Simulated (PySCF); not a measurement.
# One shape, several levels: MnClO3 (SMILES [O]=[Mn](=[O])(=[O])[Cl])

We compute a comparison of 3 runs (CAM-B3LYP/6-31G*, M06-2X/6-31G*, r2SCAN/6-31G*) of MnClO3. The job is set up through a Python script.

The results are computed with PySCF 2.14.0.

## Step 1: The system as given

MnClO3: 5 atoms, total charge 0, spin state singlet. As SMILES, `[O]=[Mn](=[O])(=[O])[Cl]`. The shape comes from GFN2-xTB, which is rough for such elements, and wasn't checked as a minimum.

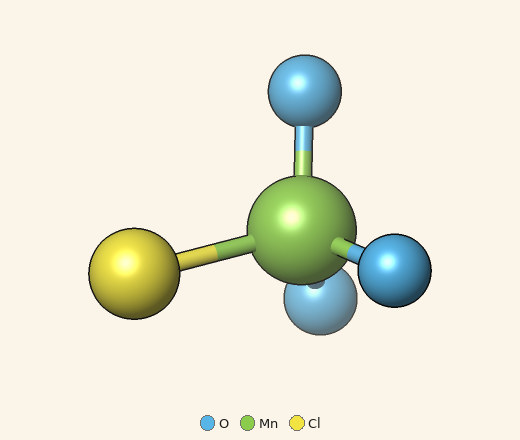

The structure, seen from a chosen angle (oxygen blue, manganese green, chlorine yellow).

## Step 2: A single-point energy at CAM-B3LYP/6-31G(d) (spherical functions) (run 1)

input.py reads:

```python
from pyscf import gto, dft

mol = gto.Mole()
mol.atom = '''
O     -0.527090    -0.361680     1.372250
Mn    -0.001200    -0.120450     0.017760
O      1.384870    -0.601200    -0.113180
O     -0.874320    -0.711900    -1.010350
Cl     0.017750     1.795220    -0.266480
'''
mol.verbose = 4
mol.basis = '6-31g*'
mol.max_memory = 1860
mol.spin = 0
mol.build()

mf = dft.RKS(mol)
mf.xc = 'cam-b3lyp'
mf.conv_tol = 1e-10
mf.grids.level = 5
mf.kernel()
if not mf.converged:
    mf = mf.newton().run(mf.mo_coeff, mf.mo_occ)

e_tot = mf.e_tot
print('Final energy', e_tot)
```

Launch:

```sh
$ OMP_NUM_THREADS=1 python input.py
```

Output:

```text
PySCF version 2.14.0

[... 54 lines left out ...]
WARN: HOMO -0.440668746902789 == LUMO -0.440578723682525
[... 42 lines left out ...]
converged SCF energy = -1836.62025069242
Final energy -1836.6202506924192
```

Wall time 98 s (1 thread of Intel Xeon at 2.70GHz, shared host); peak memory 0.49 GiB.

## Step 3: A single-point energy at M06-2X/6-31G(d) (spherical functions) (run 2)

input.py reads:

```python
from pyscf import gto, dft

mol = gto.M(
    atom='''
O     -0.996056    -0.683476     2.593177
Mn    -0.002268    -0.227618     0.033562
O      2.617025    -1.136103    -0.213879
O     -1.652225    -1.345296    -1.909285
Cl     0.033543     3.392474    -0.503574
''',
    basis='6-31g*',
    spin=0,
    verbose=3,
    charge=0,
    max_memory=1860,
    unit='bohr',
)

myscf = dft.RKS(mol)
myscf.xc = 'm06-2x'
myscf.conv_tol = 1e-10
myscf.grids.level = 5
myscf.kernel()
if not myscf.converged:
    myscf = myscf.newton().run(myscf.mo_coeff, myscf.mo_occ)

etot = myscf.e_tot
print('E(%s) = %.9f' % ('M06-2X', etot))
```

Launch:

```sh
$ OMP_NUM_THREADS=1 python input.py
```

Output:

```text
converged SCF energy = -1836.35132107035
E(M06-2X) = -1836.351321070
```

Wall time 56 s (1 thread of Intel Xeon at 2.70GHz, shared host); peak memory 0.49 GiB.

## Step 4: A single-point energy at r2SCAN/6-31G(d) (spherical functions) (run 3)

run.py reads:

```python
# MnO3Cl
from pyscf import gto, dft

molecule = gto.M(
    atom=[
    ('O', (-0.527090, -0.361680, 1.372250)),
    ('Mn', (-0.001200, -0.120450, 0.017760)),
    ('O', (1.384870, -0.601200, -0.113180)),
    ('O', (-0.874320, -0.711900, -1.010350)),
    ('Cl', (0.017750, 1.795220, -0.266480)),
],
    charge=0,
    basis='6-31g*',
    verbose=4,
    max_memory=1860,
)

mf = dft.RKS(molecule, xc='r2scan')
mf.conv_tol = 1e-10
mf.grids.level = 5
mf.kernel()
if not mf.converged:
    mf = mf.newton().run(mf.mo_coeff, mf.mo_occ)

energy = mf.e_tot
print('E(%s) = %.9f' % ('R2SCAN', energy))
```

Launch:

```sh
$ OMP_NUM_THREADS=1 python run.py
```

Output:

```text
PySCF version 2.14.0

[... 57 lines left out ...]
WARN: HOMO -0.350958005886583 == LUMO -0.350878079705898
[... 44 lines left out ...]
converged SCF energy = -1836.56463672584
E(R2SCAN) = -1836.564636726
```

Wall time 75 s (1 thread of Intel Xeon at 2.70GHz, shared host); peak memory 0.5 GiB.

## Step 5: All runs side by side

| run | level | energy (Eh) | dipole moment (D) | HOMO energy (eV) | LUMO energy (eV) | wall time |
| --- | --- | --- | --- | --- | --- | --- |
| 1 | CAM-B3LYP/6-31G* (spherical functions) | -1836.620251 | 0.21 | -11.17 | -3.53 | 98 s |
| 2 | M06-2X/6-31G* (spherical functions) | -1836.351321 | 0.19 | -11.22 | -3.61 | 56 s |
| 3 | r2SCAN/6-31G* (spherical functions) | -1836.564637 | 0.38 | -8.75 | -5.55 | 75 s |

## Step 6: What came out

| quantity | value |
| --- | --- |
| run 3: total energy | -1836.56464 Eh |
| run 3: dipole moment | 0.38 D |
| run 3: HOMO energy | -8.75 eV |
| run 3: LUMO energy | -5.55 eV |
| run 3: HOMO–LUMO gap | 3.21 eV |

In words: The dipole moment (its size) runs from 0.19 D (M06-2X/6-31G*) to 0.38 D (r2SCAN/6-31G*). The HOMO–LUMO gap runs from 3.21 eV (r2SCAN/6-31G*) to 7.64 eV (CAM-B3LYP/6-31G*). Totals of different functionals can't be ranked against each other. All runs together took 3.8 min, the longest 98 s.
